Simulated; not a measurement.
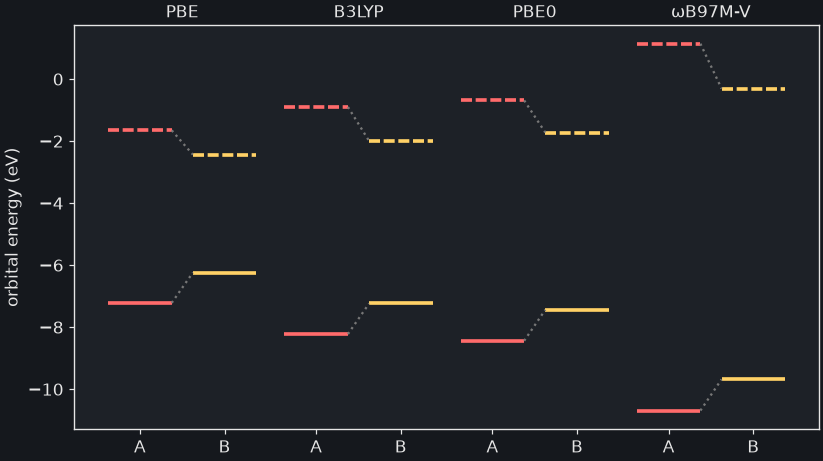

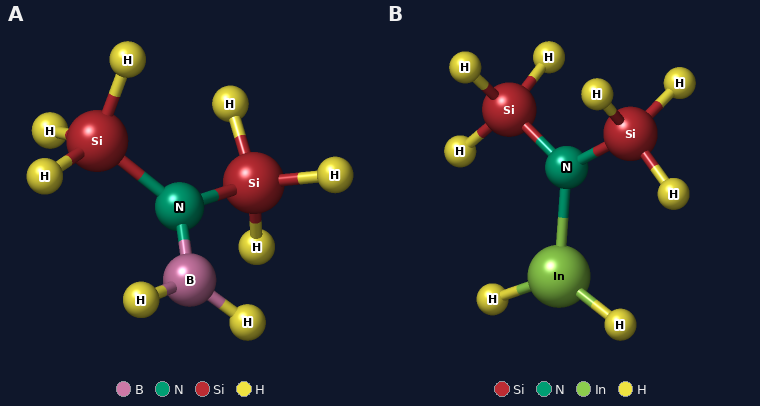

One change: A, BSi₂NH₈ (SMILES BN([SiH3])[SiH3]), becomes B, InSi₂NH₈ (SMILES [SiH3][N]([SiH3])[InH2]). BH₂ on N is replaced by InH₂. HOMO (solid) and LUMO (dashed) computed in def2-TZVPP at PBE0-D4/def2-TZVP geometries, both minima by their frequencies, gas phase. Empty levels above zero depend strongly on the basis.

What does the change do to HOMO and LUMO?

Answer. PBE: the HOMO rises by 0.98 eV, the LUMO falls by 0.78 eV, and the separation goes from 5.57 to 3.80 eV. B3LYP: the HOMO rises by 0.99 eV, the LUMO falls by 1.10 eV, and the separation goes from 7.32 to 5.24 eV. PBE0: the HOMO rises by 1.00 eV, the LUMO falls by 1.04 eV, and the separation goes from 7.75 to 5.72 eV. ωB97M-V: the HOMO rises by 1.01 eV, the LUMO falls by 1.45 eV, and the separation goes from 11.83 to 9.38 eV.

Do the functionals agree on the effect?

Answer. They agree on the direction for both levels; the HOMO shift lies between 0.98 and 1.01 eV and the LUMO shift between −1.45 and −0.78 eV, while the separations themselves differ by up to 6.3 eV between functionals.

Caveats: core potentials past krypton; spin-orbit coupling is left out, and with In it can shift these values.
